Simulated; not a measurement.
# A small benchmark: atomisation enthalpy at 298 K

6 molecules with oxygen; the atomisation enthalpy at 298 K in kJ/mol, computed less measured. Shapes, held fixed at every level: PBE0-D4/def2-TZVP. Flexible molecules stand in one conformer, not always the lowest. Thermal terms are harmonic and unscaled (PBE0-D4/def2-TZVP); the spin-orbit lowering of the free atoms is taken from their spectra. Programs: an electronic-structure code. Measured values: Active Thermochemical Tables, CRC Handbook of Chemistry and Physics, NIST-JANAF tables.

Levels: A = BHLYP-D4/def2-TZVPP; B = wB97X-V/def2-TZVPP; C = B2PLYP/def2-TZVPP.

```json
{"molecule": "CO (carbon monoxide)", "from tabulated heats": "1077", "A": "-88", "B": "-9", "C": "-11"}
{"molecule": "SOF2 (thionyl fluoride)", "from tabulated heats": "1229", "A": "-131", "B": "+42", "C": "+11"}
{"molecule": "C2H3BrO (acetyl bromide)", "from tabulated heats": "2639", "A": "-129", "B": "-7", "C": "-28"}
{"molecule": "C2H4O (acetaldehyde)", "from tabulated heats": "2720", "A": "-103", "B": "-2", "C": "-22"}
{"molecule": "C2H6OS (dimethyl sulfoxide)", "from tabulated heats": "3419", "A": "-138", "B": "-1", "C": "-51"}
{"molecule": "C4H9NO (isobutyramide)", "from tabulated heats": "5834", "A": "-185", "B": "+12", "C": "-56"}
```

**Question.** Sum up the errors.

**Answer.** 
```tsv
level	kind	mean error	mean absolute error	worst case
BHLYP-D4/def2-TZVPP	global hybrid	-129.0	129.0	C4H9NO
wB97X-V/def2-TZVPP	range-separated hybrid	+5.8	12.2	SOF2
B2PLYP/def2-TZVPP	double hybrid	-26.2	29.8	C4H9NO
```

On this set wB97X-V/def2-TZVPP has the smallest mean absolute error and BHLYP-D4/def2-TZVPP the largest. BHLYP-D4/def2-TZVPP is too low in 6 of 6; wB97X-V/def2-TZVPP is too low in 4 of 6; B2PLYP/def2-TZVPP is too low in 5 of 6. The heats of C2H3BrO come from older tables and can be uncertain by 10 kJ/mol or more. The tabulated value of SOF2 is in doubt (older tables, estimates, or at odds with other calculations) and kept here. Over the 5 molecules whose values aren't doubted the mean absolute errors are A 128.6; B 6.2; C 33.6. For B2PLYP/def2-TZVPP the error grows with the size of the molecule. Relativity is left out for Br. Outer-core shells of Br are correlated, in sets that cover them unevenly. The set is small.

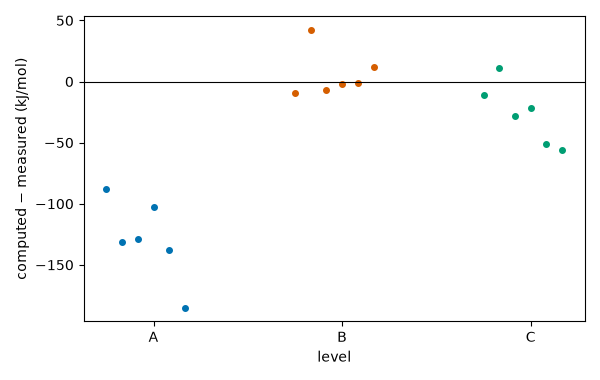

Errors of each level, one point a molecule.

Timing: 24 timed runs behind this (inputs of 2 to 15 atoms) needed 0.25 to 82 s of wall time each (median 2.2 s), on 2 to 4 threads of various AMD EPYC, Arm Neoverse and Intel Xeon processors (where recorded), plus one NVIDIA H100 GPU for 4 of the runs. Of these: BHLYP-D4/def2-TZVPP single point (6 runs), 0.25 to 1.9 s each on 2 to 4 threads, plus one NVIDIA H100 GPU for one of the runs; wB97X-V/def2-TZVPP single point (6 runs), 0.65 to 5 s each on 2 to 4 threads, plus one NVIDIA H100 GPU for one of the runs; PBE0-D4/def2-TZVP vibrational analysis (6 runs), 2.5 to 82 s each on 2 to 4 threads, plus one NVIDIA H100 GPU for one of the runs. Each time covers all that its run computed. Some hosts and some GPUs were shared with other jobs. The program was a development build.
